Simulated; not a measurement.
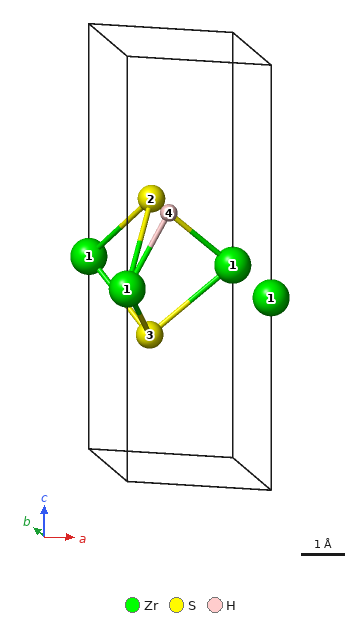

The structure (ball-and-stick view of the cell of the calculation, with the vacuum cut short, seen slightly off an axis; atoms are numbered from 1 in the order of the input). An atom can appear more than once, as a periodic image.

**Run report: ZrHS₂, single-point calculation**

The run: single-point calculation of ZrHS₂ (slab, 4 atoms in the cell). Method and program: DFT, PBE, dispersion d3bj, plane waves, PAW, PAW set soft_1, spin-polarised.

Figures and captions count atoms from 1; the log counts them from 0 in places.

The input
```yaml
crystal:
  lattice:
    - [3.5417235633, 0.0, 0.0]
    - [-1.7708617817, 3.067222579, 0.0]
    - [0.0, 0.0, 18.6514113636]
  atoms:
    - { symbol: Zr, position: [0.0, 0.0, 0.2989428292] }
    - { symbol: S, position: [0.3482591208, 0.6741295604, 0.3924594589] }
    - { symbol: S, position: [0.3333333333, 0.6666666666, 0.2144609822] }
    - { symbol: H, position: [0.3333333333, 1.1666666666, 0.3952576346], spin: 1.0 }
basis:
  ecutwfc: 420
kpoints:
  mp_grid: { grid: [14, 14, 1] }
hamiltonian:
  xc: pbe
  pseudopotentials: { kind: paw, paw: { folder: soft_1 } }
  dispersion: d3bj
scf:
  occupations: { method: gaussian, width: 0.05 }
output:
  forces: true
  eigenvalues: true
magnetization:
  spin_polarized: true
efield:
  axis: 3
  dipole_correction: true
  ramp_width: 0.04
```

Machine: 1 thread of Intel Xeon @ 2.70GHz, 189 GiB of memory available, shared host.

Run as:
```bash
dft run input.yaml --threads 1 --pin off --max-ram 3072MiB --backend cpu --events-out ev --progress --plain --runs-dir out
```

The program's output
```
Engine: dft, x86_64-unknown-linux-gnu
Pseudopotentials: kind: paw
Pseudopotential: Zr, paw, valence charge 12, recommended cutoff 420 eV (normal), [file]
Pseudopotential: S, paw, valence charge 6, recommended cutoff 420 eV (normal), [file]
Pseudopotential: H, paw, valence charge 1, recommended cutoff 420 eV (normal), [file]
Functional definition: PBE
  parameter kappa = 0.804
  parameter beta = 0.06672455060314922
  exchange = pbe_x(kappa = kappa, mu = beta*pi^2/3)
  correlation = pbe_c(beta = beta)
Crystal: 4 atoms, lattice volume = 202.615 Å³
Basis set: ecut = 420 eV, 3909 PW (Γ), exchange–correlation on 48×48×250 points (8 copies of the dense FFT grid, shifted against one another)
Bands: 17, of which v1, the nominal top of the filled ones, is band 13 counted from 1 (12 counted from 0)
Symmetry: 2 space group operations
k-points: 57 of 196 (time reversal used)
Non-local potential: Zr, projectors of the file, l = 0: 3, l = 1: 2, l = 2: 2, l = 3: 1
Non-local potential: S, projectors of the file, l = 0: 2, l = 1: 2, l = 2: 1
Non-local potential: H, projectors of the file, l = 0: 2, l = 1: 1
PAW form: soft (Blöchl's): semilocal exchange-correlation on the pseudo side does not see the compensation charge
PAW one-centre angular grid: Zr, 590 points (default); XC on 64 Gauss nodes
PAW one-centre angular grid: S, 110 points (default); XC on 64 Gauss nodes
PAW one-centre angular grid: H, 110 points (default); XC on 64 Gauss nodes
Initial density: superposition of atomic densities (neutral atoms: chi_scale 0, normalization atom)
Starting moments: Σ|m| = 1 μB on 1 of 4 sites
Initial wavefunctions: pseudopotential atomic-orbital guess
Functional: x = pbe(κ = 0.804, μ = 0.2195149727645171), c = pbe(β = 0.06672455060314922)
SCF iter   1: F=—  HF=-6007.878732 eV  |F-HF|=—  |Δ(HF+E_count)|=         —  Δρ=1.57e-2 (↑1.49e-2 ↓1.57e-2)  dr2=2.28e0  dr2_m=1.61e-1  M=0.400 μB ∫|m|=0.477 μB  β_m=0.30  ethr=3.10e-3  p=-0.000 e·Å  D=-3.39e-6 V/Å  ΔV_dip=0.00 eV  dr2_dipole=1.26e-1  V_vac-E_F(+/−)=6.70/6.70 eV  ⟨swp⟩=10.1  Hψ=14697  notcnv=0
efield: sawtooth ramp at fractional position 0.7849 (placed from the atoms, in the widest stretch of the axis that holds none; the zero of the levels goes with the place), width 0.0400; the density the first Hamiltonian is built on has a dipole p = -0.000 e·Å; the dipole correction subtracts the counter field D = -3.39e-6 V/Å, which shifts the + side's vacuum level by +0.00 eV against the − side's; the planar-averaged density in the ramp window peaks in size at 1.7e-6 e/Å³
preconditioner: auto → LDOS  [metal: Δε(μ)=0.013 eV  Ē_g=8.657 eV  σ=0.050 eV  W_gap=0.15  n_scr=10 (ndim 8)  ℏωp=10.8 eV  f_vac=0.617  D(μ)=2.83/eV (n_scr^D=8)]
spin=Collinear: LDOS preconditioning applied to the charge; magnetization (m = ρ↑ − ρ↓) channel mixes plain (no charge-response kernel on spin).
SCF iter   2: F=—  HF=-6007.718773 eV  |F-HF|=—  |Δ(HF+E_count)|=   1.60e-1  Δρ=1.30e-2 (↑1.03e-2 ↓1.30e-2)  dr2=9.39e-1  dr2_m=1.23e-1  M=0.354 μB ∫|m|=0.410 μB  β_m=0.30  ethr=3.10e-3  p=0.022 e·Å  D=1.99e-2 V/Å  ΔV_dip=-0.37 eV  dr2_dipole=3.66e-2  V_vac-E_F(+/−)=5.91/6.28 eV  ⟨swp⟩=2.4  Hψ=4046  notcnv=0  defer=23  κ⁻¹=1.0e0(r=1)
SCF iter   3: F=—  HF=-6007.700989 eV  |F-HF|=—  |Δ(HF+E_count)|=   1.78e-2  Δρ=9.81e-3 (↑6.97e-3 ↓9.81e-3)  dr2=3.03e-1  dr2_m=9.03e-2  M=0.318 μB ∫|m|=0.364 μB  β_m=0.30  ethr=3.10e-3  p=0.038 e·Å  D=3.42e-2 V/Å  ΔV_dip=-0.64 eV  dr2_dipole=6.15e-3  V_vac-E_F(+/−)=5.23/5.87 eV  ⟨swp⟩=2.1  Hψ=3114  notcnv=0  defer=23  κ⁻¹=3.5e-2(r=2)
SCF iter   4: F=—  HF=-6007.760682 eV  |F-HF|=—  |Δ(HF+E_count)|=   5.97e-2  Δρ=6.20e-3 (↑5.79e-3 ↓6.20e-3)  dr2=3.31e-2  dr2_m=6.16e-2  M=0.307 μB ∫|m|=0.345 μB  β_m=0.30  ethr=1.21e-3  p=0.038 e·Å  D=3.41e-2 V/Å  ΔV_dip=-0.64 eV  dr2_dipole=2.72e-3  V_vac-E_F(+/−)=5.13/5.77 eV  ⟨swp⟩=2.2  Hψ=3247  notcnv=0  defer=21  κ⁻¹=4.1e-3(r=3)
SCF iter   5: F=—  HF=-6007.812970 eV  |F-HF|=—  |Δ(HF+E_count)|=   5.23e-2  Δρ=4.86e-3 (↑4.86e-3 ↓4.65e-3)  dr2=5.99e-3  dr2_m=4.04e-2  M=0.307 μB ∫|m|=0.339 μB  β_m=0.30  ethr=1.32e-4  p=0.040 e·Å  D=3.61e-2 V/Å  ΔV_dip=-0.67 eV  dr2_dipole=3.61e-4  V_vac-E_F(+/−)=5.14/5.82 eV  ⟨swp⟩=2.1  Hψ=3451  notcnv=0  defer=22  κ⁻¹=1.2e-3(r=4)
SCF iter   6: F=—  HF=-6007.845937 eV  |F-HF|=—  |Δ(HF+E_count)|=   3.30e-2  Δρ=3.91e-3 (↑3.81e-3 ↓3.91e-3)  dr2=2.28e-3  dr2_m=2.72e-2  M=0.308 μB ∫|m|=0.336 μB  β_m=0.30  ethr=2.40e-5  p=0.042 e·Å  D=3.75e-2 V/Å  ΔV_dip=-0.70 eV  dr2_dipole=2.81e-5  V_vac-E_F(+/−)=5.17/5.87 eV  ⟨swp⟩=2.1  Hψ=3015  notcnv=0  defer=22  κ⁻¹=1.1e-4(r=5)
SCF iter   7: F=—  HF=-6007.867121 eV  |F-HF|=—  |Δ(HF+E_count)|=   2.12e-2  Δρ=3.13e-3 (↑3.13e-3 ↓3.06e-3)  dr2=5.23e-4  dr2_m=1.77e-2  M=0.321 μB ∫|m|=0.345 μB  β_m=0.30  ethr=9.13e-6  p=0.040 e·Å  D=3.60e-2 V/Å  ΔV_dip=-0.67 eV  dr2_dipole=3.69e-6  V_vac-E_F(+/−)=5.24/5.91 eV  ⟨swp⟩=2.3  Hψ=3210  notcnv=0  defer=21  κ⁻¹=3.0e-5(r=6)
SCF iter   8: F=—  HF=-6007.880203 eV  |F-HF|=—  |Δ(HF+E_count)|=   1.31e-2  Δρ=2.59e-3 (↑2.39e-3 ↓2.59e-3)  dr2=3.69e-4  dr2_m=1.15e-2  M=0.340 μB ∫|m|=0.359 μB  β_m=0.30  ethr=2.09e-6  p=0.042 e·Å  D=3.72e-2 V/Å  ΔV_dip=-0.69 eV  dr2_dipole=2.70e-5  V_vac-E_F(+/−)=5.22/5.91 eV  ⟨swp⟩=3.2  Hψ=3765  notcnv=0  defer=21  κ⁻¹=2.1e-5(r=7)
SCF iter   9: F=—  HF=-6007.889042 eV  |F-HF|=—  |Δ(HF+E_count)|=   8.84e-3  Δρ=2.06e-3 (↑1.99e-3 ↓2.06e-3)  dr2=4.77e-5  dr2_m=7.61e-3  M=0.361 μB ∫|m|=0.377 μB  β_m=1.20  ethr=1.47e-6  p=0.042 e·Å  D=3.72e-2 V/Å  ΔV_dip=-0.69 eV  dr2_dipole=5.13e-6  V_vac-E_F(+/−)=5.22/5.92 eV  ⟨swp⟩=2.9  Hψ=3207  notcnv=0  defer=21
Mixer restart at iter 9: flushing history
spin-set hold released at iteration 9 (site moments contracting): the magnetisation degrees of freedom join the quasi-Newton model from the next iteration; the mixer history was flushed
SCF iter  10: F=—  HF=-6007.904994 eV  |F-HF|=—  |Δ(HF+E_count)|=   1.60e-2  Δρ=6.31e-4 (↑5.56e-4 ↓6.31e-4)  dr2=3.56e-5  dr2_m=6.47e-4  M=0.410 μB ∫|m|=0.424 μB  β_m=0.35  ethr=1.91e-7  p=0.042 e·Å  D=3.72e-2 V/Å  ΔV_dip=-0.69 eV  dr2_dipole=1.20e-6  V_vac-E_F(+/−)=5.24/5.93 eV  ⟨swp⟩=5.1  Hψ=6048  notcnv=0  defer=20
density mixer auto → msr1: a metal under ldos (density of states about μ 0.70 of a free-electron gas's, 10 screened modes)
SCF iter  11: F=—  HF=-6007.907147 eV  |F-HF|=—  |Δ(HF+E_count)|=   2.15e-3  Δρ=3.25e-4 (↑3.00e-4 ↓3.25e-4)  dr2=1.77e-5  dr2_m=1.78e-4  M=0.419 μB ∫|m|=0.441 μB  β_m=0.66  ethr=1.42e-7  p=0.041 e·Å  D=3.70e-2 V/Å  ΔV_dip=-0.69 eV  dr2_dipole=1.90e-6  V_vac-E_F(+/−)=5.25/5.95 eV  ⟨swp⟩=3.5  Hψ=4711  notcnv=0  defer=21
SCF iter  12: F=—  HF=-6007.908312 eV  |F-HF|=—  |Δ(HF+E_count)|=   1.17e-3  Δρ=1.39e-4 (↑1.25e-4 ↓1.39e-4)  dr2=1.26e-5  dr2_m=3.12e-5  M=0.424 μB ∫|m|=0.452 μB  β_m=0.76  ethr=7.10e-8  p=0.042 e·Å  D=3.75e-2 V/Å  ΔV_dip=-0.70 eV  dr2_dipole=3.16e-6  V_vac-E_F(+/−)=5.26/5.96 eV  ⟨swp⟩=3.2  Hψ=4255  notcnv=0  defer=21
SCF iter  13: F=—  HF=-6007.908431 eV  |F-HF|=—  |Δ(HF+E_count)|=   1.19e-4  Δρ=4.90e-5 (↑4.68e-5 ↓4.90e-5)  dr2=8.72e-7  dr2_m=4.09e-6  M=0.426 μB ∫|m|=0.457 μB  β_m=0.88  ethr=5.04e-8  p=0.042 e·Å  D=3.72e-2 V/Å  ΔV_dip=-0.69 eV  dr2_dipole=3.37e-8  V_vac-E_F(+/−)=5.27/5.96 eV  ⟨swp⟩=2.9  Hψ=3723  notcnv=0  defer=21
SCF iter  14: F=—  HF=-6007.908447 eV  |F-HF|=—  |Δ(HF+E_count)|=   1.62e-5  Δρ=1.38e-5 (↑1.15e-5 ↓1.38e-5)  dr2=1.71e-6  dr2_m=1.98e-7  M=0.427 μB ∫|m|=0.460 μB  β_m=0.82  ethr=3.49e-9  p=0.042 e·Å  D=3.74e-2 V/Å  ΔV_dip=-0.70 eV  dr2_dipole=1.87e-7  V_vac-E_F(+/−)=5.27/5.96 eV  ⟨swp⟩=3.2  Hψ=4374  notcnv=0  defer=21
SCF iter  15: F=—  HF=-6007.908448 eV  |F-HF|=—  |Δ(HF+E_count)|=   1.15e-7  Δρ=5.34e-6 (↑4.61e-6 ↓5.34e-6)  dr2=9.78e-8  dr2_m=3.90e-8  M=0.427 μB ∫|m|=0.460 μB  β_m=0.80  ethr=4.00e-10  p=0.042 e·Å  D=3.73e-2 V/Å  ΔV_dip=-0.70 eV  dr2_dipole=1.08e-8  V_vac-E_F(+/−)=5.27/5.97 eV  ⟨swp⟩=6.8  Hψ=12249  notcnv=0
SCF iter  16: F=—  HF=-6007.908448 eV  |F-HF|=—  |Δ(HF+E_count)|=   8.42e-8  Δρ=2.05e-6 (↑1.79e-6 ↓2.05e-6)  dr2=1.26e-8  dr2_m=5.92e-9  M=0.427 μB ∫|m|=0.460 μB  β_m=0.81  ethr=3.91e-10  p=0.042 e·Å  D=3.73e-2 V/Å  ΔV_dip=-0.70 eV  dr2_dipole=2.87e-9  V_vac-E_F(+/−)=5.27/5.97 eV  ⟨swp⟩=5.0  Hψ=6940  notcnv=0
SCF iter  17: F=—  HF=-6007.908448 eV  |F-HF|=—  |Δ(HF+E_count)|=   1.65e-8  Δρ=5.86e-7 (↑5.17e-7 ↓5.86e-7)  dr2=8.18e-10  dr2_m=4.92e-10  M=0.427 μB ∫|m|=0.460 μB  β_m=0.81  ethr=5.03e-11  p=0.042 e·Å  D=3.73e-2 V/Å  ΔV_dip=-0.70 eV  dr2_dipole=6.32e-11  V_vac-E_F(+/−)=5.27/5.97 eV  ⟨swp⟩=4.3  Hψ=6509  notcnv=0
SCF iter  18: F=-6007.908448 eV  HF=-6007.908448 eV  |F-HF|=3.61e-10  |Δ(HF+E_count)|=   1.59e-9  Δρ=1.09e-7 (↑1.08e-7 ↓1.09e-7)  dr2=2.56e-11  dr2_m=1.67e-11  M=0.427 μB ∫|m|=0.460 μB  ethr=3.27e-12  p=0.042 e·Å  D=3.73e-2 V/Å  ΔV_dip=-0.70 eV  dr2_dipole=6.42e-13  V_vac-E_F(+/−)=5.27/5.97 eV  ⟨swp⟩=3.3  Hψ=5037  notcnv=0
SCF 1 converged in 18 iterations: F = -6007.908448 eV  dr2 = 2.56e-11
  greatest PAW one-centre occupation: 0.997 electrons in one spin orbital (limit 2), on the Zr atom at site 0 (counted from 0), in its partial waves of l = 0
```

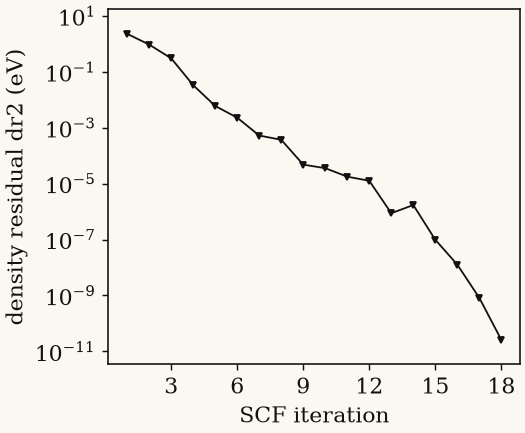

Convergence of the self-consistent field: density residual dr2 against the SCF iteration. The residual falls almost steadily, with no more than small rises.

```
SCF converged after 18 iterations
Magnetization: 0.4266 μB (12.7133 up, 12.2867 down)
Absolute magnetization: 0.4600 μB (∫|ρ↑−ρ↓|, with the PAW one-centre terms)
Spin contamination: 0.0040 ħ² per cell (⟨S²⟩ above its minimum at these occupations)
Per-site moments (μB) at R_I (Å): [(0.11290038696276088, 0.8526281663371562), (-0.0017139786540114805, 0.7310416092714662), (0.017097117998511324, 1.0648667320839187), (-0.0010510181562972361, 0.7310416092714662)]
Free energy (F): -6007.908448 eV
Harris-Foulkes:  -6007.908448 eV  (|F-HF|=3.61e-10)
Internal energy: -6007.906760 eV  (E = F + TS)
E sigma→0 (E₀):  -6007.907604 eV
Entropy (-TS):   -0.001688 eV (-0.422 meV/atom)
Fermi energy:    -1.014583 eV
Dipole field:    D = 0.037308 V/Å  (p = 0.041775 e·Å, saw-weighted, corrected)
Work function:   Φ+ = 5.2694 eV   Φ− = 5.9651 eV
Levels:          The Fermi level and band energies are counted from a zero that moves with the ramp; work functions are not
--- Per-component energies (eV) ---
  E_band       = -378.572907
  E_kinetic    = 539.576700
  E_local      = -10173.181939  (includes V_loc(G=0)·N_el)
  E_nonlocal   = 143.183164
  E_hartree    = 4792.858264
  E_xc         = -341.632557
  E_vxc        = -359.993189  (∫ρ·V_xc dr)
  E_paw        = -4181.080194  (= ΣΔE_a)
  E_vpaw       = -113.872993  (= ΣTr[D̂ρ^β])
  E_aug_tail   = -0.000831  (compensation charges beyond the density's cutoff)
  E_efield     = 0.000779  (sawtooth field / dipole correction)
  E_vefield    = -0.000259  (∫n·V_field dr)
  E_ewald      = 3213.220035
  E_disp       = -0.850182  (pairwise vdW)
  E_smearing   = -0.001688  (= −TS)
  E_closure    = 0.000000  (closes the sum)
  Σ components = -6007.908448   (vs F -6007.908448, Δ=0.00e0)
--- Forces (eV/Å), atoms counted from 1 ---
  atom   1  Zr     0.12356022     0.07133753    -0.66325563
  atom   2  S     -0.01699422    -0.00981162     0.02189233
  atom   3  S     -0.01924942    -0.01111366     0.66027180
  atom   4  H     -0.08731869    -0.05041347    -0.01889888
  max |Σ_I F_I| component: 9.61e-6 eV/Å
--- Band table (eV; the first three rows and the last of 114) ---
  k-point 0 ↑: bands = ["-50.2505", "-28.3461", "-28.1873", "-28.1680", "-15.1424", "-13.3605", "-5.9997", "-3.8029", "-3.2688", "-3.0026", "-2.8814", "-2.7034", "-1.6623", "0.2948", "1.1263", "1.5076", "2.0479"]
  k-point 1 ↑: bands = ["-50.2490", "-28.3426", "-28.1967", "-28.1796", "-15.0869", "-13.3360", "-5.9500", "-4.4397", "-3.2711", "-3.1318", "-2.8824", "-2.6016", "-1.2435", "0.3117", "1.1105", "1.4874", "2.0291"]
  k-point 2 ↑: bands = ["-50.2450", "-28.3332", "-28.2393", "-28.1948", "-14.9258", "-13.2659", "-5.9567", "-5.2990", "-3.5901", "-3.1938", "-2.9471", "-2.6096", "-0.7464", "0.5832", "1.1383", "1.5012", "2.0652"]
  k-point 56 ↓: bands = ["-50.0777", "-28.3343", "-28.1071", "-28.0762", "-14.2931", "-12.7871", "-5.9554", "-5.0921", "-4.6819", "-4.2669", "-3.1175", "-2.7666", "-2.4762", "0.2954", "2.5421", "2.7284", "3.3661"]
```

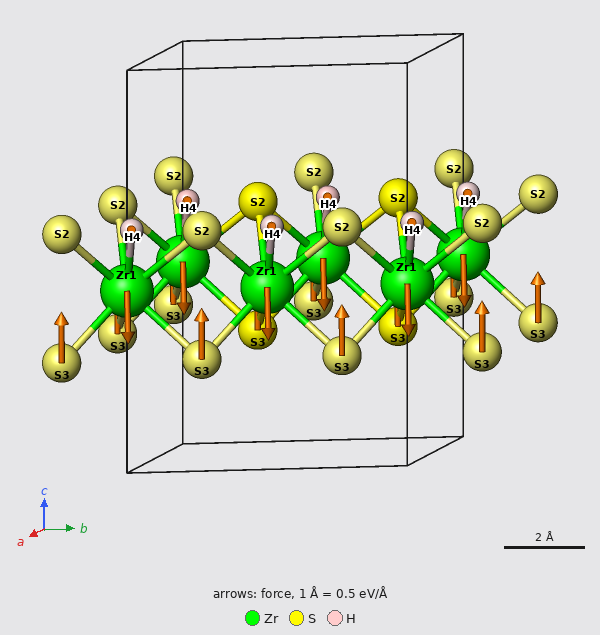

Forces on the atoms as orange arrows (ball-and-stick view of the 1 × 2 repeat of the cell, with the vacuum cut short, seen slightly off an axis; neighbours outside the cell are drawn fainter; atoms are numbered from 1 in the order of the input); the smallest are left out. The largest act on Zr1 (0.68 eV/Å); S3 (0.66 eV/Å). The geometry is not a stationary point of this energy.

Key numbers

```json
{"quantity": "outcome", "value": "converged"}
{"quantity": "electrons treated", "value": "25"}
{"quantity": "free energy", "value": "−6007.9084 eV"}
{"quantity": "Fermi energy", "value": "−1.015 eV"}
{"quantity": "gap on the k-point mesh", "value": "none (metallic)"}
{"quantity": "net moment of the cell", "value": "0.43 μB"}
{"quantity": "integrated absolute moment", "value": "0.46 μB"}
{"quantity": "largest force (length of the vector)", "value": "0.678 eV/Å"}
{"quantity": "wall time", "value": "59 s"}
{"quantity": "peak memory", "value": "0.64 GiB"}
```

Settings chosen away from the usual ones: kpoints.mp_grid.grid set to [14, 14, 1] (from [9, 9, 1]).
